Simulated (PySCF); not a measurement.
C₆H₈BFO₂

```xyz
18

O     2.9083   -0.3075   -0.9773
C     2.4308   -0.4550    0.1123
C     1.0691    0.0302    0.5306
C     0.5463    1.1051   -0.4313
C    -0.9076    1.4541   -0.2251
O    -1.2924    2.5967   -0.2106
C    -1.8721    0.2992   -0.0448
C    -1.2661   -1.0990   -0.2251
B     0.0855   -1.2277    0.5716
F     0.4162   -2.3050    1.2508
H     2.9616   -1.0132    0.9059
H     1.1674    0.4327    1.5442
H     0.6570    0.7287   -1.4526
H     1.1395    2.0181   -0.3543
H    -2.7066    0.4567   -0.7317
H    -2.2841    0.3942    0.9637
H    -2.0058   -1.8515    0.0504
H    -1.0557   -1.2506   -1.2883
```

Geometry: GFN2-xTB.

Computed with PySCF, PBE0/pcSseg-1, SCF density, gas phase, non-relativistic.

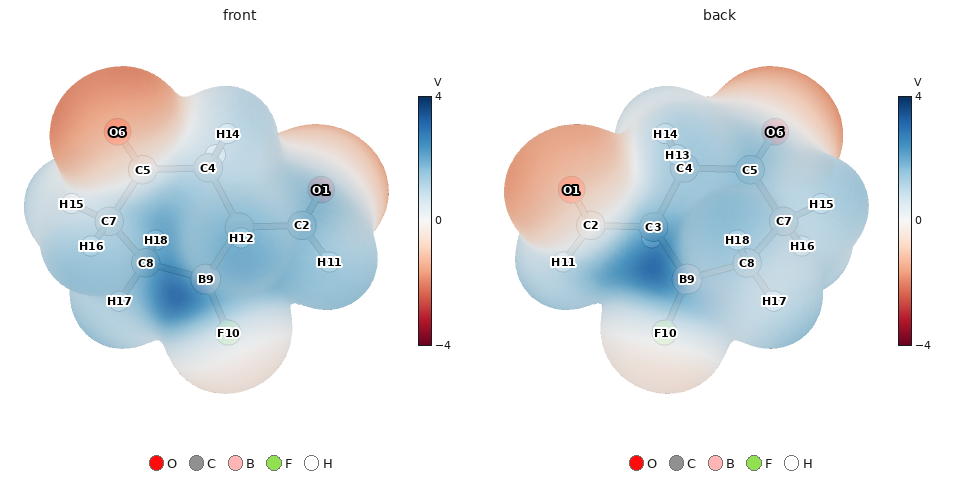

Figure 1. The molecular electrostatic potential painted on the density surface at 0.004 e/bohr³, seen from the front and from behind; the colour scale runs from red (negative) to blue (positive).

Question: Describe the electrostatic potential map.

Answer: The most negative region (about −1.9 V) lies over O6, the most positive (about +3.0 V) over B9. O6 is a likely acceptor of a hydrogen bond.

Question: What dipole moment does the calculation give?

Answer: Its dipole moment is 2.91 D.

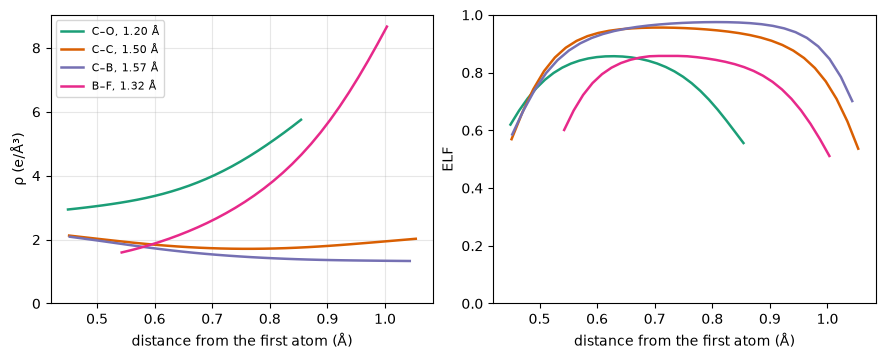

Figure 2. Electron density and electron localisation function along straight lines between neighbouring atoms. The curves leave out the atomic cores.

Question: What can be read from the curves?

Answer: C–O (1.20 Å): ρ at the midpoint is about 3.4 e/Å³; the ELF peaks at about 0.85 between the atoms; a multiple bond.
C–C (1.50 Å): the density is about 1.7 e/Å³ at the midpoint; the ELF peaks at about 0.95 between the atoms (localised, covalent bonding).
C–B (1.57 Å): the density is about 1.4 e/Å³ at the midpoint; the ELF peaks at about 1 between the atoms (a covalent bond).
B–F (1.32 Å): ρ at the midpoint is about 2.3 e/Å³; the ELF peaks at about 0.85 between the atoms: a shared but strongly polarised pair.

Run time: the PBE0/pcSseg-1 NMR shielding run behind this (18 atoms in its input) needed 55 s of wall time on one thread of Arm Neoverse V2, with a peak memory of 1 GiB. The host was shared with other jobs.
